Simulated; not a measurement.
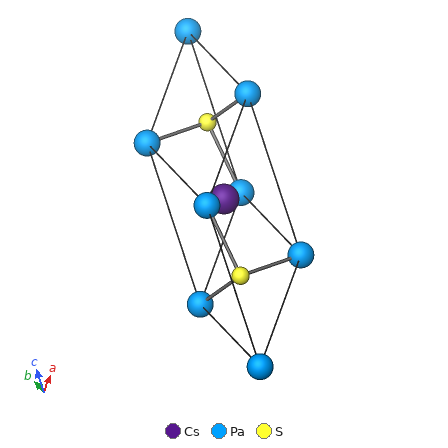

System: CsPaS₂, space group R-3m (No. 166) (cell built by us, not taken from a database). The picture shows the cell.

Structure:
```
CELL_PARAMETERS angstrom
2.02582 1.16961 8.21507
-2.02582 1.16961 8.21507
0.00000 -2.33922 8.21507
ATOMIC_POSITIONS crystal
Cs 0.50000 0.50000 0.50000
Pa 0.00000 0.00000 0.00000
S 0.27112 0.27112 0.27112
S 0.72888 0.72888 0.72888
```

Calculation: plane-wave density functional theory, PAW datasets, Gaussian smearing 0.05 eV: magnetic starts at the geometry given; energies counted from the first row's state on a like mesh; signs (u up, d down) over the magnetic atoms in order. Level: PBE, collinear spin, no spin-orbit coupling.

| setting | value |
| --- | --- |
| PAW set | soft_2 |
| wave cutoff | 420 eV |
| k mesh of first row | 10×10×10 |

Predict the energy relative to the first start of each magnetic start. The cases: ferromagnetic (signs u); no spin polarisation.

Among these starts the lowest is ferromagnetic (signs u); no spin polarisation is 19.94 meV/atom higher. The largest moment, in μB, is 1.119 for ferromagnetic (signs u) and 0.000 for no spin polarisation. The pressure, in GPa, is 0.01 for ferromagnetic (signs u) and −1.22 for no spin polarisation.

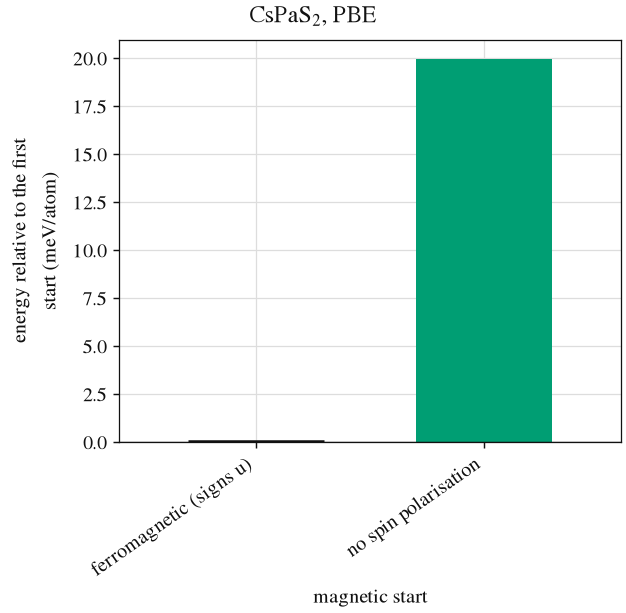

Wall times with 4 atoms in the input, where recorded: PBE single point, 29 s; PBE fixed-volume relaxation, 4.8 min. They ran on 2 threads (processor not recorded). This isn't a like-for-like benchmark. The program was a development build.
